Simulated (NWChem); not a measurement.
## Run report: HF, single-point calculation

System: HF.
Method: PBE/6-31+G*, RKS, dispersion D2 (NWChem 7.3.0).

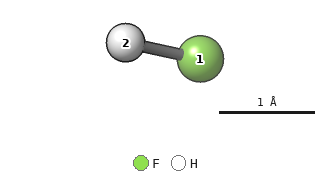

**Figure 1.** The structure (ball-and-stick view, seen at a tilt; atoms are numbered from 1 in the order of the input).

## Key numbers

| quantity | value |
| --- | --- |
| outcome | converged |
| total energy | −100.343109 hartree |
| dispersion energy | −0.000001 hartree |
| basis functions | 20 |
| dipole moment | 1.97 D |
| hardware | 1 thread of Intel Xeon (Sapphire Rapids), 16 GiB of memory available, shared host |
| wall time | 0.93 s |
| peak memory | 0.11 GiB |

## Input file
```
start a
memory total 2200 mb
charge 0

geometry units angstrom noautosym nocenter noautoz
  F     3.947600   -0.661560    1.435980
  H     4.668290   -0.334390    0.967050
end

basis spherical bse
  * library 6-31+G*
end

dft
  xc xpbe96 cpbe96
  disp vdw 2
  grid fine
  convergence energy 1e-08
  iterations 100
  mulliken
  noprint "final vectors analysis"
end

task dft energy
```

Launched with:
```bash
nwchem a.nw > a.out
```

## The program's output
```
Northwest Computational Chemistry Package (NWChem) 7.3.0
             --------------------------------------------------------

           Job information
           ---------------

    nwchem branch   = 7.3.0
    use scalapack   = T
    input           = a.nw
    prefix          = a.
    data base       = ./a.db
    status          = startup
    nproc           =        1

           Memory information
           ------------------

    heap     =     72089598 doubles =      550.0 Mbytes
    stack    =     72089595 doubles =      550.0 Mbytes
    global   =    144179200 doubles =     1100.0 Mbytes (distinct from heap & stack)
    total    =    288358393 doubles =     2200.0 Mbytes
    verify   = yes
    hardfail = no

           Directory information
           ---------------------

  0 permanent = .
  0 scratch   = .

                                NWChem Input Module
                                -------------------

 Scaling coordinates for geometry "geometry" by  1.889725989
 (inverse scale =  0.529177249)

                             Geometry "geometry" -> ""
                             -------------------------

 Output coordinates in angstroms (scale by  1.889725989 to convert to a.u.)

  No.       Tag          Charge          X              Y              Z
 ---- ---------------- ---------- -------------- -------------- --------------
    1 F                    9.0000     3.94760000    -0.66156000     1.43598000
    2 H                    1.0000     4.66829000    -0.33439000     0.96705000

      Atomic Mass
      -----------

      F                 18.998400
      H                  1.007825

 Effective nuclear repulsion energy (a.u.)       5.1769491691

            Nuclear Dipole moment (a.u.)
            ----------------------------
        X                 Y               Z
 ---------------- ---------------- ----------------
    75.9607297479   -11.8834095984    26.2499380430

            XYZ format geometry
            -------------------
     2
 geometry
 F                     3.94760000    -0.66156000     1.43598000
 H                     4.66829000    -0.33439000     0.96705000

 ==============================================================================
                                internuclear distances
 ------------------------------------------------------------------------------
       center one      |      center two      | atomic units |  angstroms
 ------------------------------------------------------------------------------
    2 H                |   1 F                |     1.73848  |     0.91996
 ------------------------------------------------------------------------------
                         number of included internuclear distances:          1
 ==============================================================================

 Summary of "ao basis" -> "" (spherical)
 ------------------------------------------------------------------------------
       Tag                 Description            Shells   Functions and Types
 ---------------- ------------------------------  ------  ---------------------
 *                          6-31+G*                   on all atoms

  pbe96 is a nonlocal functional; adding pw91lda local functional.

                                 NWChem DFT Module
                                 -----------------

                      Basis "ao basis" -> "ao basis" (spherical)
                      -----
  [basis functions not shown]

 Summary of "ao basis" -> "ao basis" (spherical)
 ------------------------------------------------------------------------------
       Tag                 Description            Shells   Functions and Types
 ---------------- ------------------------------  ------  ---------------------
 F                          6-31+G*                  8       18   4s3p1d
 H                          6-31+G*                  2        2   2s

 Summary of "ao basis" -> "ao basis" (spherical)
 ------------------------------------------------------------------------------
       Tag                 Description            Shells   Functions and Types
 ---------------- ------------------------------  ------  ---------------------
 F                          6-31+G*                  8       18   4s3p1d
 H                          6-31+G*                  2        2   2s

  Caching 1-el integrals
  itol2e modified to match energy
  convergence criterion.
  tol_rho modified to match energy
  convergence criterion.

            General Information
            -------------------
          SCF calculation type: DFT
          Wavefunction type:  closed shell.
          No. of atoms     :     2
          No. of electrons :    10
           Alpha electrons :     5
            Beta electrons :     5
          Charge           :     0
          Spin multiplicity:     1
          Use of symmetry is: off; symmetry adaption is: off
          Maximum number of iterations: 100
          AO basis - number of functions:    20
                     number of shells:    10
          Convergence on energy requested:  1.00D-08
          Convergence on density requested:  1.00D-05
          Convergence on gradient requested:  5.00D-04

              XC Information
              --------------
          PerdewBurkeErnzerhof Exchange Functional  1.000
            Perdew 1991 LDA Correlation Functional  1.000 local
           PerdewBurkeErnz. Correlation Functional  1.000 non-local

             Grid Information
             ----------------
          Grid used for XC integration:  fine
          Radial quadrature: Mura-Knowles
          Angular quadrature: Lebedev.
          Tag              B.-S. Rad. Rad. Pts. Rad. Cut. Ang. Pts.
          ---              ---------- --------- --------- ---------
          F                   0.50       70           6.0       590
          H                   0.35       60           6.0       590
          Grid pruning is: on
          Number of quadrature shells:   130
          Spatial weights used:  Erf1

          Convergence Information
          -----------------------
          Convergence aids based upon iterative change in
          total energy or number of iterations.
          Levelshifting, if invoked, occurs when the
          HOMO/LUMO gap drops below (HL_TOL):  1.00D-02
          DIIS, if invoked, will attempt to extrapolate
          using up to (NFOCK): 10 stored Fock matrices.

                    Damping( 0%)  Levelshifting(0.5)       DIIS
                  --------------- ------------------- ---------------
          dE  on:    start            ASAP                start
          dE off:    2 iters        100 iters           100 iters

      Screening Tolerance Information
      -------------------------------
          Density screening/tol_rho:  1.00D-11
          AO Gaussian exp screening on grid/accAOfunc:  18
          CD Gaussian exp screening on grid/accCDfunc:  20
          XC Gaussian exp screening on grid/accXCfunc:  20
          Schwarz screening/accCoul:  1.00D-09

      Dispersion Parameters
      ---------------------

          s6 scale factor :        0.750000000000
              vdW contrib :       -0.000000977593

      Superposition of Atomic Density Guess
      -------------------------------------

 Sum of atomic energies:         -99.87648832

      Non-variational initial energy
      ------------------------------

 Total energy =     -99.860366
 1-e energy   =    -149.476452
 2-e energy   =      44.439137
 HOMO         =      -0.651710
 LUMO         =       0.123900

   Time after variat. SCF:      0.0

     ---------------------------------------------
      Total Density - Mulliken Population Analysis
     ---------------------------------------------

    Atom       Charge   Shell Charges
 -----------   ------   -------------------------------------------------------
    1 F    9     9.68   2.00  0.96  3.46  0.99  2.09  0.02  0.15  0.01
    2 H    1     0.32   0.30  0.03
   Time prior to 1st pass:      0.0

 Grid_pts file          = ./a.gridpts.0
 Record size in doubles =  12289        No. of grid_pts per rec  =   3070
 Max. records in memory =     29        Max. recs in file   = *********

           Memory utilization after 1st SCF pass:
           Heap Space remaining (MW):       38.18            38177198
          Stack Space remaining (MW):       72.09            72089372

   convergence    iter        energy       DeltaE   RMS-Dens  Diis-err    time
 ---------------- ----- ----------------- --------- --------- ---------  ------
 d= 0,ls=0.0,diis     1   -100.3067744702 -1.05D+02  3.97D-02  3.45D-01     0.1
 d= 0,ls=0.0,diis     2   -100.2662539656  4.05D-02  2.14D-02  9.40D-01     0.2
 d= 0,ls=0.0,diis     3   -100.3422145974 -7.60D-02  2.14D-03  1.09D-02     0.2
 d= 0,ls=0.0,diis     4   -100.3430860071 -8.71D-04  3.96D-04  2.39D-04     0.2
 d= 0,ls=0.0,diis     5   -100.3431094114 -2.34D-05  1.52D-05  2.01D-07     0.3
 d= 0,ls=0.0,diis     6   -100.3431094340 -2.26D-08  1.37D-06  2.41D-09     0.3
 d= 0,ls=0.0,diis     7   -100.3431094343 -2.49D-10  1.20D-07  3.61D-11     0.4

         Total DFT energy =     -100.343109434272
      One electron energy =     -150.230824862972
           Coulomb energy =       55.413704126892
    Exchange-Corr. energy =      -10.702936889690
 Nuclear repulsion energy =        5.176949169092

    Dispersion correction =       -0.000000977593

 Numeric. integr. density =        9.999999986628

     Total iterative time =      0.3s

     ---------------------------------------------
      Total Density - Mulliken Population Analysis
     ---------------------------------------------

    Atom       Charge   Shell Charges
 -----------   ------   -------------------------------------------------------
    1 F    9     9.53   2.00  0.94  3.31  1.01  1.93  0.05  0.27  0.01
    2 H    1     0.47   0.44  0.03

     -------------------------------------------
      Total Density - Lowdin Population Analysis
     -------------------------------------------

    Atom       Charge   Shell Charges
 -----------   ------   -------------------------------------------------------
    1 F    9     9.46   1.99  0.92  3.15  0.80  1.98  0.15  0.43  0.02
    2 H    1     0.54   0.39  0.14

 center of mass
 --------------
 x =   7.52848914 y =  -1.21902184 z =   2.66896845

 moments of inertia (a.u.)
 ------------------
           1.117369543052          -0.805854521919           1.155024485629
          -0.805854521919           2.526673752441           0.524343838493
           1.155024485629           0.524343838493           2.140968097985

     Multipole analysis of the density
     ---------------------------------

     L   x y z        total         alpha         beta         nuclear
     -   - - -        -----         -----         ----         -------
     0   0 0 0     -0.000000     -5.000000     -5.000000     10.000000

     1   1 0 0      0.606888    -37.676921    -37.676921     75.960730
     1   0 1 0      0.275508      6.079459      6.079459    -11.883410
     1   0 0 1     -0.394883    -13.322410    -13.322410     26.249938

     2   2 0 0      5.771147   -286.450705   -286.450705    578.672557
     2   1 1 0      1.831240     45.670337     45.670337    -89.509433
     2   1 0 1     -2.065299   -100.187788   -100.187788    198.310278
     2   0 2 0     -4.907438     -9.686501     -9.686501     14.465565
     2   0 1 1      0.893379     16.290170     16.290170    -31.686961
     2   0 0 2     -6.105769    -37.859214    -37.859214     69.612659

 Task  times  cpu:        0.4s     wall:        0.4s
 Total times  cpu:        0.4s     wall:        0.4s
```

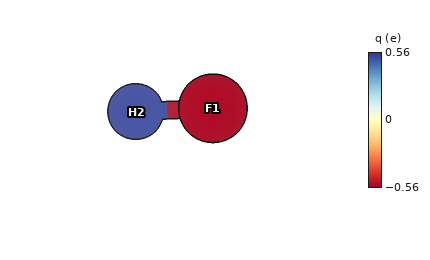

**Figure 2.** Mulliken charges, as the colour of each atom (ball-and-stick view, seen at a tilt; atoms are numbered from 1 in the order of the input). By element: F −0.53 and H +0.53 e.
